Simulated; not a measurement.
## Geometry relaxation of AcSi2 (part 3 of 3)

Continued. System: AcSi2 (slab, 12 atoms in the cell). Method: DFT PBE, scalar-relativistic, plane waves, PAW, no spin polarisation; cutoff 600 eV, 9×6×1 k-mesh, Gaussian smearing of 0.1 eV. It belongs to a series of runs on one base structure; here: (1 0 1) slab, atoms relaxed.

Geometry of the input (Å; fractional positions):
```
4.2186  0.0000  0.0000
-2.1093  5.8829  0.0000
0.0000  0.0000  25.9767
Si 0.2821  0.5643  0.2887
Si 0.4107  0.8214  0.3622
Ac 0.6928  0.3857  0.3806
Si 0.9750  0.9499  0.3990
Si 0.1035  0.2071  0.4724
Ac 0.3857  0.7713  0.4908
Si 0.6678  0.3356  0.5092
Si 0.7964  0.5927  0.5827
Ac 0.0785  0.1570  0.6010
Si 0.3606  0.7213  0.6194
Si 0.4892  0.9784  0.6929
Ac 0.7713  0.5427  0.7113
```

**Output, continued**
```
  k-point 0: bands = ["-71.6806", "-71.6743", "-71.6738", "-71.6452", "-71.6385", "-70.9423", "-70.9337", "-70.9333", "-70.9175", "-70.9149", "-70.8286", "-70.8269", "-70.8261", "-70.8175", "-70.8169", "-70.8072", "-70.8034", "-70.8029", "-70.7967", "-70.7940", "-32.4171", "-31.7249", "-31.6390", "-31.5996", "-12.4692", "-12.1776", "-11.9633", "-11.8226", "-11.7860", "-11.7209", "-11.6055", "-11.5826", "-11.3262", "-11.2792", "-11.2710", "-11.1881", "-7.6239", "-6.8137", "-6.3115", "-4.3665", "-4.0603", "-2.8407", "-1.3824", "-0.6231", "-0.0151", "0.1550", "0.3065", "0.3817", "0.3960", "0.6187", "1.1626", "1.2910", "2.0462", "2.1865", "2.4264", "2.7868", "2.9295", "3.1197", "3.2810", "3.7719", "3.9091", "3.9411", "4.1439", "4.4726", "4.8166", "4.9760", "5.3365", "5.3666", "5.8075", "6.0535"]
  k-point 1: bands = ["-71.6806", "-71.6743", "-71.6738", "-71.6452", "-71.6385", "-70.9423", "-70.9337", "-70.9333", "-70.9175", "-70.9149", "-70.8286", "-70.8269", "-70.8261", "-70.8175", "-70.8169", "-70.8072", "-70.8034", "-70.8029", "-70.7967", "-70.7940", "-32.4170", "-31.7247", "-31.6387", "-31.5999", "-12.4856", "-12.1890", "-11.9645", "-11.9008", "-11.8439", "-11.6967", "-11.5839", "-11.5585", "-11.3340", "-11.2705", "-11.2693", "-11.1826", "-7.4438", "-6.6875", "-6.2326", "-4.4752", "-4.0467", "-2.7898", "-1.3744", "-0.5339", "-0.4029", "0.0390", "0.1671", "0.3804", "0.4414", "0.8175", "1.1871", "1.3097", "1.9600", "2.2418", "2.5675", "2.7271", "2.9340", "3.0087", "3.1078", "3.7113", "3.7657", "3.9093", "4.1680", "4.5404", "4.7504", "4.8731", "5.3396", "5.3754", "5.6958", "5.7436"]
  k-point 2: bands = ["-71.6806", "-71.6743", "-71.6738", "-71.6452", "-71.6385", "-70.9423", "-70.9337", "-70.9333", "-70.9175", "-70.9149", "-70.8286", "-70.8269", "-70.8261", "-70.8175", "-70.8169", "-70.8072", "-70.8034", "-70.8029", "-70.7967", "-70.7940", "-32.4169", "-31.7244", "-31.6381", "-31.6007", "-12.5197", "-12.2111", "-12.0174", "-11.9670", "-11.8947", "-11.7267", "-11.5729", "-11.4962", "-11.3476", "-11.2704", "-11.2507", "-11.1728", "-7.0039", "-6.4473", "-6.0881", "-4.7183", "-3.9958", "-2.7170", "-1.3647", "-1.0326", "-0.3108", "-0.1557", "0.1236", "0.2798", "0.5393", "0.6486", "1.2868", "1.4754", "1.6658", "2.0536", "2.5520", "2.7500", "2.8674", "3.0667", "3.4182", "3.4766", "3.8125", "3.9939", "4.4123", "4.4754", "4.5228", "4.7299", "4.9476", "5.2730", "5.3756", "5.4694"]
  k-point 27: bands = ["-71.6806", "-71.6743", "-71.6738", "-71.6452", "-71.6385", "-70.9423", "-70.9337", "-70.9333", "-70.9174", "-70.9149", "-70.8286", "-70.8269", "-70.8261", "-70.8176", "-70.8168", "-70.8072", "-70.8034", "-70.8029", "-70.7966", "-70.7940", "-32.4017", "-31.7084", "-31.6205", "-31.5873", "-12.4815", "-12.3797", "-12.1146", "-11.9346", "-11.8878", "-11.7530", "-11.7105", "-11.5837", "-11.5471", "-11.4653", "-11.4020", "-11.3594", "-6.0319", "-5.8897", "-5.5218", "-5.4413", "-4.2506", "-3.8784", "-3.0241", "-2.5802", "-0.8030", "-0.5964", "0.4071", "0.6959", "1.0185", "1.0995", "1.2598", "1.4333", "1.5982", "1.8634", "1.9424", "2.2320", "2.5002", "3.0799", "3.4170", "3.7779", "4.2372", "4.5974", "4.6948", "5.1499", "5.5308", "5.6842", "5.8444", "6.1101", "6.3090", "6.4481"]
--- Relaxed structure (5 steps of the walk, 5 accepted, 0 SCFs on fresh bases) ---
  F+E_penalty+E_count = -69227.49787805 eV   max|allowed force component| = 1.944e-2 eV/Å
  atoms:
    - { symbol: Si, position: [0.292261819563194, 0.5864644868116375, 0.29765427018367185] }
    - { symbol: Si, position: [0.4165819379613289, 0.8348260581890693, 0.363301885088292] }
    - { symbol: Ac, position: [0.691403986110088, 0.38401096573877597, 0.3811208435101586] }
    - { symbol: Si, position: [0.9785162528934868, 0.9585503803281202, 0.4005326521445176] }
    - { symbol: Si, position: [0.10424393139977002, 0.20869681788826439, 0.4732091883496896] }
    - { symbol: Ac, position: [0.38487914162137943, 0.7693364142840079, 0.49284374002448794] }
    - { symbol: Si, position: [0.665380522488304, 0.33076334387001943, 0.5078583227695526] }
    - { symbol: Si, position: [0.7924982888882021, 0.5838901315083987, 0.5809849616035437] }
    - { symbol: Ac, position: [0.07302803198108834, 0.14532079004254136, 0.6008799750426804] }
    - { symbol: Si, position: [0.35622008181602915, 0.7112368939374505, 0.619171004594044] }
    - { symbol: Si, position: [0.4824958043044768, 0.9632094845373517, 0.6903886698271475] }
    - { symbol: Ac, position: [0.7761480517226524, 0.551009934364363, 0.7022876246622145] }
```

**Trajectory as extended XYZ (Å, eV, eV/Å), 5 frames, from step=1 to step=5**
```
12
Lattice="4.2186 0.0000 0.0000 -2.1093 5.8829 0.0000 0.0000 0.0000 25.9767" Properties=species:S:1:pos:R:3:forces:R:3 step=1 energy=-69227.13333
Si    0.0000    3.3196    7.5000   -0.0012   0.7014   1.1578
Si    0.0000    4.8321    9.4090   -0.0021  -0.4663  -0.8863
Ac    2.1093    2.2688    9.8862    0.0004  -0.3266  -0.1103
Si    2.1093    5.5884   10.3635   -0.0005   0.2314  -0.0166
Si    0.0000    1.2181   12.2725   -0.0002  -0.0054  -0.0483
Ac    0.0000    4.5376   12.7497    0.0025  -0.0363   0.3769
Si    2.1093    1.9743   13.2270   -0.0007   0.0073  -0.1459
Si    2.1093    3.4869   15.1360    0.0017  -0.0917   0.0302
Ac    0.0000    0.9236   15.6132   -0.0031  -0.1376   0.1710
Si    0.0000    4.2432   16.0905    0.0004   0.0741   0.6886
Si    0.0000    5.7557   17.9995    0.0017  -0.4356  -0.2096
Ac    2.1093    3.1924   18.4767    0.0011   0.4852  -1.0080
12
Lattice="4.2186 0.0000 0.0000 -2.1093 5.8829 0.0000 0.0000 0.0000 25.9767" Properties=species:S:1:pos:R:3:forces:R:3 step=2 energy=-69227.45114
Si   -0.0005    3.3743    7.6266   -0.0015   0.3195   0.5045
Si   -0.0004    4.8487    9.4015   -0.0011  -0.2420  -0.3176
Ac    2.1092    2.2159    9.8700   -0.0001   0.0494   0.0292
Si    2.1090    5.6080   10.3565   -0.0023   0.0092   0.1073
Si   -0.0001    1.2190   12.2687    0.0002   0.0037   0.0342
Ac    0.0005    4.5375   12.8221    0.0006  -0.0105  -0.0999
Si    2.1092    1.9729   13.2108   -0.0002  -0.0817  -0.0587
Si    2.1096    3.4700   15.1310    0.0014  -0.0570  -0.0678
Ac   -0.0005    0.8911   15.6400    0.0011  -0.0219  -0.0828
Si    0.0003    4.2249   16.1187   -0.0003   0.0726   0.1770
Si    0.0005    5.7291   17.9878    0.0021  -0.2057  -0.1338
Ac    2.1097    3.2491   18.2903    0.0000   0.1649  -0.0932
12
Lattice="4.2186 0.0000 0.0000 -2.1093 5.8829 0.0000 0.0000 0.0000 25.9767" Properties=species:S:1:pos:R:3:forces:R:3 step=3 energy=-69227.48905
Si   -0.0032    3.4588    7.7570   -0.0002  -0.1636  -0.1810
Si   -0.0027    4.9040    9.4464   -0.0001   0.1565   0.1012
Ac    2.1074    2.2630    9.9260   -0.0007  -0.0493  -0.1020
Si    2.1068    5.6388   10.3918   -0.0009   0.0025   0.0553
Si   -0.0003    1.2107   12.2874   -0.0010   0.0350   0.0535
Ac    0.0007    4.5064   12.7893    0.0010   0.0742   0.0967
Si    2.1092    1.9351   13.1965    0.0008  -0.0112  -0.0257
Si    2.1111    3.4344   15.0945   -0.0002   0.0015  -0.0491
Ac    0.0011    0.8500   15.5909   -0.0008   0.0314   0.0454
Si    0.0018    4.1915   16.0898    0.0016  -0.0226  -0.0990
Si    0.0028    5.6873   17.9270    0.0015  -0.0209   0.0039
Ac    2.1115    3.2606   18.2274   -0.0011  -0.0333   0.1009
12
Lattice="4.2186 0.0000 0.0000 -2.1093 5.8829 0.0000 0.0000 0.0000 25.9767" Properties=species:S:1:pos:R:3:forces:R:3 step=4 energy=-69227.49719
Si   -0.0037    3.4463    7.7358   -0.0004  -0.0172  -0.0215
Si   -0.0031    4.9025    9.4408   -0.0011   0.0354   0.0027
Ac    2.1069    2.2530    9.8992    0.0005   0.0127   0.0092
Si    2.1063    5.6371   10.4005    0.0002  -0.0170   0.0256
Si   -0.0004    1.2259   12.2891   -0.0003   0.0238   0.0113
Ac    0.0008    4.5316   12.8087    0.0002  -0.0355  -0.0362
Si    2.1092    1.9478   13.1919    0.0004   0.0012  -0.0074
Si    2.1114    3.4366   15.0939   -0.0002  -0.0030  -0.0040
Ac    0.0013    0.8558   15.6013    0.0003   0.0024   0.0275
Si    0.0023    4.1861   16.0872    0.0006  -0.0012  -0.0183
Si    0.0035    5.6733   17.9314    0.0004  -0.0148   0.0138
Ac    2.1119    3.2448   18.2440   -0.0006   0.0133  -0.0028
12
Lattice="4.2186 0.0000 0.0000 -2.1093 5.8829 0.0000 0.0000 0.0000 25.9767" Properties=species:S:1:pos:R:3:forces:R:3 step=5 energy=-69227.49788
Si   -0.0041    3.4501    7.7321   -0.0002   0.0006   0.0094
Si   -0.0035    4.9112    9.4374   -0.0007   0.0148  -0.0194
Ac    2.1067    2.2591    9.9003    0.0003  -0.0020   0.0044
Si    2.1061    5.6390   10.4045    0.0003  -0.0145   0.0136
Si   -0.0004    1.2277   12.2924   -0.0001   0.0075   0.0005
Ac    0.0009    4.5259   12.8025    0.0001   0.0052   0.0111
Si    2.1093    1.9458   13.1925    0.0001  -0.0053  -0.0035
Si    2.1116    3.4349   15.0921   -0.0001  -0.0041   0.0064
Ac    0.0016    0.8549   15.6089    0.0002  -0.0081  -0.0167
Si    0.0025    4.1841   16.0840    0.0002   0.0029  -0.0079
Si    0.0038    5.6664   17.9340    0.0001  -0.0104   0.0028
Ac    2.1120    3.2415   18.2431   -0.0001   0.0136  -0.0008
```

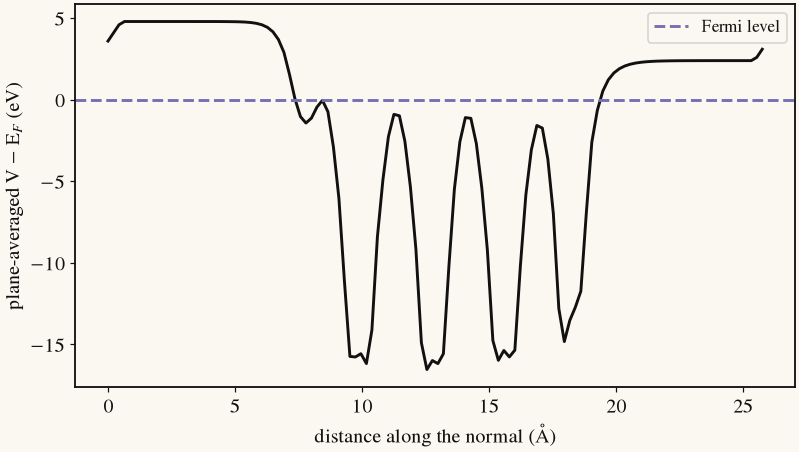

**Figure 1.** Plane average of the electrostatic potential energy of an electron across the cell, from the Fermi level. The vacuum level lies 2.39 eV above the Fermi level on the upper side and 4.79 eV on the lower.

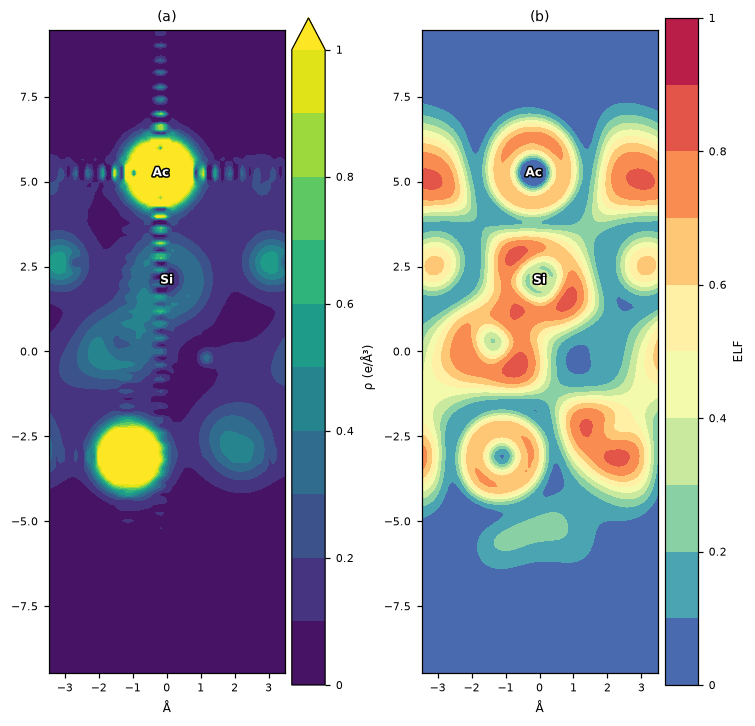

**Figure 2.** (a) valence pseudo-density; (b) ELF on the (100) plane of the calculation cell, a cut from vacuum to vacuum. The plane passes through Si and Ac nuclei. Ac–Si (3.16 Å): ρ is about 0.28 e/Å³ halfway; the ELF peaks at about 0.75 in the valence shell of Si, 0.9 Å from its nucleus, and drops to about 0.20 between the two atoms (no shared pair; the contact is polar). The density dies away to nearly zero in the vacuum. The strong features right at Ac lie inside the PAW spheres (semicore, d or f shells) and say nothing about bonding. In a PAW calculation such maps are meaningful between the atoms, not at the nuclei.

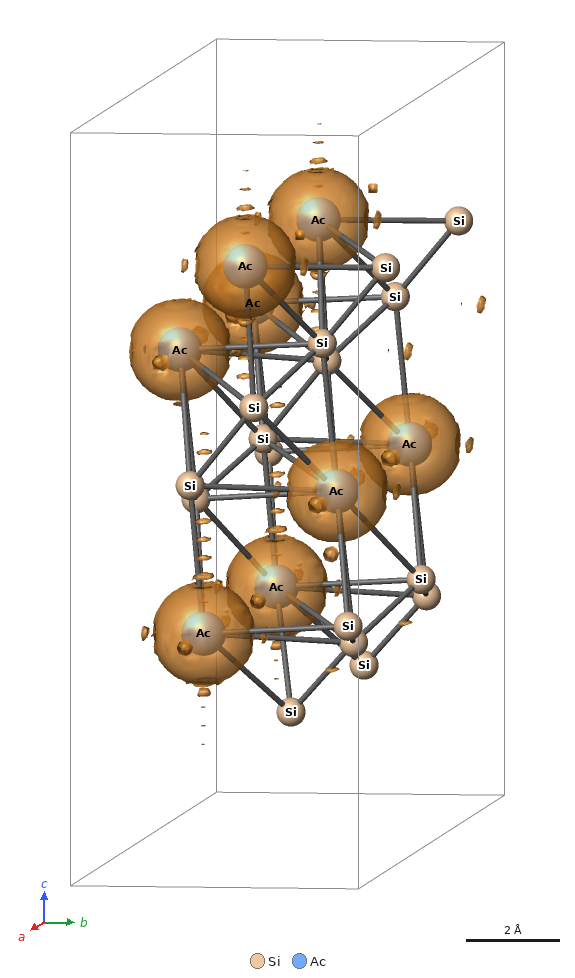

**Figure 3.** Isosurface of the valence pseudo-density at 0.6 e/Å³ (orange), seen slightly off an axis. Sticks mark near contacts. At this value the density breaks into separate islands; it holds about 55 % of the electrons treated as valence (semicore included). It is pinched off along the Si–Si (2.25 Å), Ac–Si (3.16 Å), Si–Si (2.37 Å) and Si–Si (2.41 Å) contacts. On the grid the lowest density along these lines, outside the cores, is 0.51 e/Å³ (Si–Si, 2.25 Å), −0.55 e/Å³ (Ac–Si, 3.16 Å), 0.44 e/Å³ (Si–Si, 2.37 Å) and 0.24 e/Å³ (Si–Si, 2.41 Å).

Run time: the PBE relaxation behind this (12 atoms in its input) took 18 min on 2 threads of Arm Neoverse V1, with a peak memory of 3 GiB. The command was `dft run input.yaml --threads 2 --pin off --max-ram 5632MiB --backend cpu --events-out ev --progress --plain --runs-dir out`. The host was shared with other jobs. The program was a development build.
